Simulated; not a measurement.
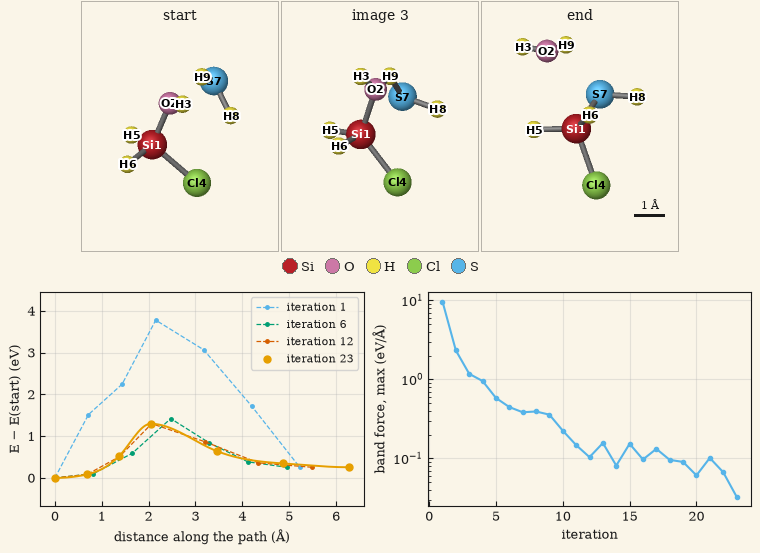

A nudged-elastic-band calculation for SiH$_{5}$SOCl, made up at the start of SiH3OCl and H$_{2}$S. Images are numbered from 0 (start) to 6 (end). The plot follows the band through its iterations. A ball-and-stick model, seen from a free direction.

Theory: RKS PBE0/def2-SVP. Set-up: 5 movable images; climbing image; force threshold 0.05 eV/Å; iteration limit 60; starting path through a guess of the saddle point.

**How did the profile develop, and is the result final?**

The result is final at these settings. The band converged in 23 iterations. The largest component of the band force went from 9.7 to 0.033 eV/Å. The climbing image converged on the top of the path. Its vibrational analysis gives one imaginary mode (575i cm⁻¹), as a transition state must have. The first iteration put the highest image at 3.78 eV. The energy climbs by 1.30 eV to image 3 and then falls by 1.04 eV, so the end point sits at +0.26 eV.

Limits of the set-up: the start holds two separate molecules, 2.3 Å apart at their closest, whose relative position is a soft coordinate and is computed without a dispersion correction.

The run took 3.9 min on 2 threads of Arm Neoverse V2, on a shared host, peak memory 0.19 GiB.
